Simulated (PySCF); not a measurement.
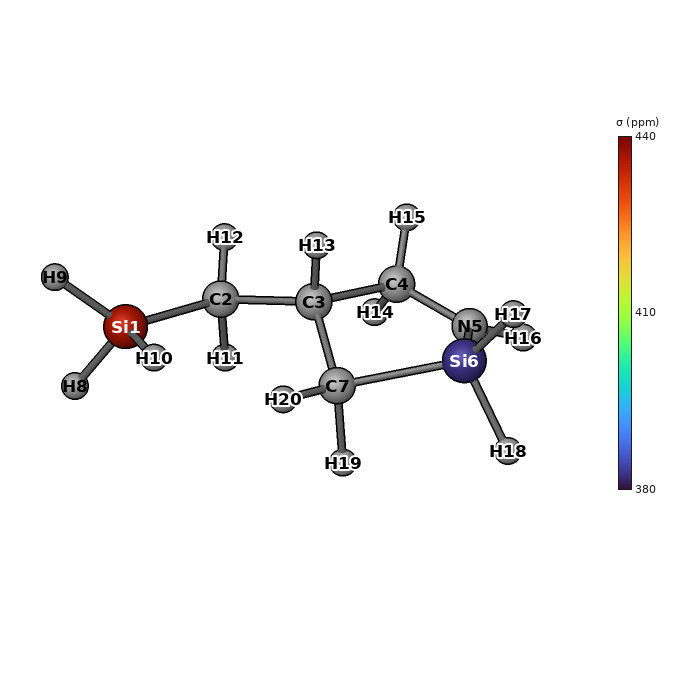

Atoms are coloured by their isotropic NMR shieldings (Si only, the others grey). Geometry: a frame of a GFN2-xTB molecular-dynamics simulation, not a minimum. Properties computed with GIAO PBE0/pcSseg-1 NMR shielding, non-relativistic, gas phase (PySCF 2.14.0).

List the isotropic NMR shieldings of the Si atoms.

```csv
atom,σ (ppm)
Si1,436.3
Si6,382.8
```

Time and hardware: the PBE0/pcSseg-1 NMR shielding run behind this (20 atoms in its input) took 75 s on one thread (processor not recorded).
